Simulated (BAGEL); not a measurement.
# GeH2SClF (SMILES [F][GeH]([SH])[Cl]): HF/6-31G(d) (density fitting with qzvpp-jkfit, spherical functions)

What is the energy change on altering one bond length of GeH2SClF at HF/6-31G* (density fitting with qzvpp-jkfit, spherical functions)? 

The calculation is run with BAGEL 1.2.2.

6 further runs of the same task are left out: 3 that didn't finish, 3 set aside as unsound or not needed.

**1. The structure to begin with**

The species is GeH2SClF (6 atoms), meant as a singlet with charge 0. As SMILES, `[F][GeH]([SH])[Cl]`. The shape is that of a PBE0-D4/def2-TZVP optimisation. This is one conformer, not always the lowest.

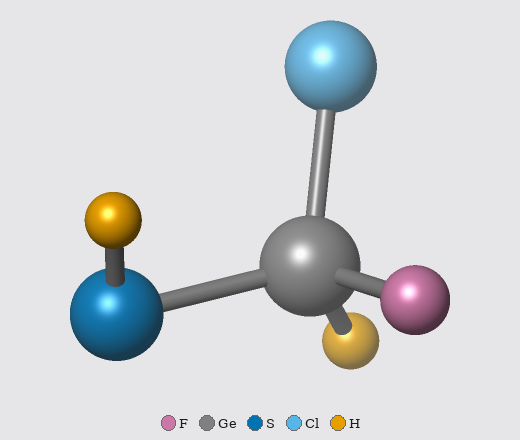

The structure, seen from a chosen angle (fluorine pink, germanium grey, sulfur blue, chlorine blue, hydrogen amber).

**2. A single-point energy at HF/6-31G(d) (density fitting with qzvpp-jkfit, spherical functions)**

Input file hf.json:

```json
{ "bagel": [

{
  "title": "molecule",
  "basis": "6-31gs.json",
  "df_basis": "qzvpp-jkfit",
  "angstrom": true,
  "geometry": [
    { "atom": "F", "xyz": [      -1.778500,      -0.396800,       0.303800 ] },
    { "atom": "Ge", "xyz": [      -0.267800,      -0.038800,      -0.456900 ] },
    { "atom": "S", "xyz": [       0.879200,       1.339200,       0.798800 ] },
    { "atom": "Cl", "xyz": [       0.697800,      -1.933500,      -0.613200 ] },
    { "atom": "H", "xyz": [      -0.558200,       0.551600,      -1.834200 ] },
    { "atom": "H", "xyz": [       1.069500,       0.414300,       1.755600 ] }
  ]
},

{ "title": "hf" },

{ "title": "print", "file": "orbitals.molden", "orbitals": true }

]}
```

The basis set 6-31G* is read from a file made from the Basis Set Exchange's data (not shown).

Run with:

```
$ BAGEL_NUM_THREADS=1 BAGEL hf.json > hf.out
```

The program printed:

```text
* using 1 threads per process

  ===============================================================
  ===============================================================

  *** Geometry ***

  { "atom" : "F", "xyz" : [     -3.360878,     -0.749843,      0.574099 ] },
  { "atom" : "Ge", "xyz" : [     -0.506069,     -0.073321,     -0.863416 ] },
  { "atom" : "S", "xyz" : [      1.661447,      2.530721,      1.509513 ] },
  { "atom" : "Cl", "xyz" : [      1.318651,     -3.653785,     -1.158780 ] },
  { "atom" : "H", "xyz" : [     -1.054845,      1.042373,     -3.466136 ] },
  { "atom" : "H", "xyz" : [      2.021062,      0.782914,      3.317603 ] },

  Number of auxiliary basis functions:      635

  Since a DF basis is specified, we compute 2- and 3-index integrals:
    o Being stored without compression. Storage requirement is 0.038 GB

  Number of basis functions:       86
  Number of electrons      :       76

    * METHOD: MOLECULE                             0.42

  *** RHF ***

  === Nuclear Repulsion ===
   473.0811174627

      * DIIS with orbital gradients will be used.

  === RHF iteration (6-31gs.json) ===
      0      -3032.61015860          0.01504720           0.17
      1      -3032.71016462          0.01063644           0.16
      2      -3032.77162783          0.00103328           0.16
      3      -3032.77299266          0.00032079           0.16
      4      -3032.77312227          0.00007600           0.16
      5      -3032.77313268          0.00002064           0.16
      6      -3032.77313335          0.00000739           0.16
      7      -3032.77313341          0.00000206           0.16
      8      -3032.77313342          0.00000065           0.16
      9      -3032.77313342          0.00000021           0.17
     10      -3032.77313342          0.00000008           0.17
     11      -3032.77313342          0.00000003           0.16
     12      -3032.77313342          0.00000001           0.16
    * SCF iteration converged.

    * Permanent dipole moment:
           (   -0.324122,    -0.413873,     0.240817) a.u.

    * METHOD: HF                                   2.44

    * METHOD: PRINT                                0.01

  ===============================================================
```

Run time: 3.3 s. Hardware: 1 thread of Arm Neoverse V2, shared host; peak memory 0.17 GiB.

**3. The distorted shape, same level**

Input file hf.json:

```json
{ "bagel" : [

{
  "title" : "molecule",
  "basis" : "6-31gs.json",
  "df_basis" : "qzvpp-jkfit",
  "angstrom" : "true",
  "geometry" : [
    { "atom" : "F", "xyz" : [   -3.154913,   -2.050415,   -1.203054 ] },
    { "atom" : "Ge", "xyz" : [   -1.644213,   -1.692415,   -1.963754 ] },
    { "atom" : "S", "xyz" : [    0.879200,    1.339200,    0.798800 ] },
    { "atom" : "Cl", "xyz" : [   -0.678613,   -3.587115,   -2.120054 ] },
    { "atom" : "H", "xyz" : [   -1.934613,   -1.102015,   -3.341054 ] },
    { "atom" : "H", "xyz" : [    1.069500,    0.414300,    1.755600 ] }
  ]
},
{ "title" : "hf" },
{ "title" : "print", "file" : "orbitals.molden", "orbitals" : "true" }

]}
```

The basis set 6-31G* is read from a file made from the Basis Set Exchange's data (not shown).

Run with:

```
$ BAGEL_NUM_THREADS=1 BAGEL hf.json > hf.out
```

The program printed:

```text
* using 1 threads per process

  ===============================================================
  ===============================================================

  *** Geometry ***

  { "atom" : "F", "xyz" : [     -5.961922,     -3.874723,     -2.273443 ] },
  { "atom" : "Ge", "xyz" : [     -3.107112,     -3.198201,     -3.710957 ] },
  { "atom" : "S", "xyz" : [      1.661447,      2.530721,      1.509513 ] },
  { "atom" : "Cl", "xyz" : [     -1.282393,     -6.778665,     -4.006321 ] },
  { "atom" : "H", "xyz" : [     -3.655889,     -2.082507,     -6.313677 ] },
  { "atom" : "H", "xyz" : [      2.021062,      0.782914,      3.317603 ] },

  Number of auxiliary basis functions:      635

  Since a DF basis is specified, we compute 2- and 3-index integrals:
    o Being stored without compression. Storage requirement is 0.038 GB

  Number of basis functions:       86
  Number of electrons      :       76

    * METHOD: MOLECULE                             0.39

  *** RHF ***

  === Nuclear Repulsion ===
   373.1758073497

      * DIIS with orbital gradients will be used.

  === RHF iteration (6-31gs.json) ===
      0      -3032.26176047          0.01690757           0.16
      1      -3031.99036492          0.01841454           0.15
      2      -3032.43129697          0.00635534           0.16
      3      -3032.48335251          0.00347293           0.15
      4      -3032.53769219          0.00150094           0.15
      5      -3032.54981113          0.00114592           0.16
      6      -3032.55211339          0.00099605           0.15
      7      -3032.55350590          0.00067467           0.16
      8      -3032.55465079          0.00033827           0.16
      9      -3032.55509543          0.00013866           0.15
     10      -3032.55531290          0.00009474           0.16
     11      -3032.55547399          0.00008460           0.16
     12      -3032.55572578          0.00012778           0.15
     13      -3032.55574748          0.00007496           0.16
     14      -3032.55579160          0.00002521           0.16
     15      -3032.55580444          0.00003777           0.16
     16      -3032.55580922          0.00001233           0.15
     17      -3032.55580984          0.00000177           0.16
     18      -3032.55580984          0.00000155           0.16
     19      -3032.55580985          0.00000021           0.16
     20      -3032.55580985          0.00000009           0.16
     21      -3032.55580985          0.00000007           0.16
     22      -3032.55580985          0.00000005           0.16
     23      -3032.55580985          0.00000005           0.16
     24      -3032.55580985          0.00000003           0.16
     25      -3032.55580985          0.00000002           0.16
     26      -3032.55580985          0.00000001           0.16
    * SCF iteration converged.

    * Permanent dipole moment:
           (    0.565143,     0.842452,     1.324134) a.u.

    * METHOD: HF                                   4.56

    * METHOD: PRINT                                0.01

  ===============================================================
```

Run time: 5.4 s. Hardware: 1 thread of Arm Neoverse V2, shared host; peak memory 0.17 GiB.

**4. Summary of results**

At HF/6-31G* (density fitting with qzvpp-jkfit, spherical functions):

| quantity | value |
| --- | --- |
| first shape: total energy | -3032.77313 Eh |
| first shape: dipole moment | 1.47 D |
| first shape: HOMO energy | -11.18 eV |
| first shape: LUMO energy | 2.94 eV |
| first shape: HOMO–LUMO gap | 14.13 eV |
| distorted shape: total energy | -3032.55581 Eh |
| distorted shape: dipole moment | 4.24 D |
| distorted shape: HOMO energy | -7.65 eV |
| distorted shape: LUMO energy | -3.60 eV |
| distorted shape: HOMO–LUMO gap | 4.05 eV |
| energy change with the Ge2–S3 bond stretched from 2.189 to 4.816 Å | 5.914 eV |

What this shows: One bond (distorted shape) is far stretched, which a spin-restricted single reference describes badly; a broken-symmetry solution may lie lower. With the Ge2–S3 bond stretched from 2.189 to 4.816 Å the energy rises by 5.91 eV (136 kcal/mol). The first shape isn't relaxed at this level, so the change isn't measured from a minimum. A restricted reference can't describe the breaking bond well at this length.
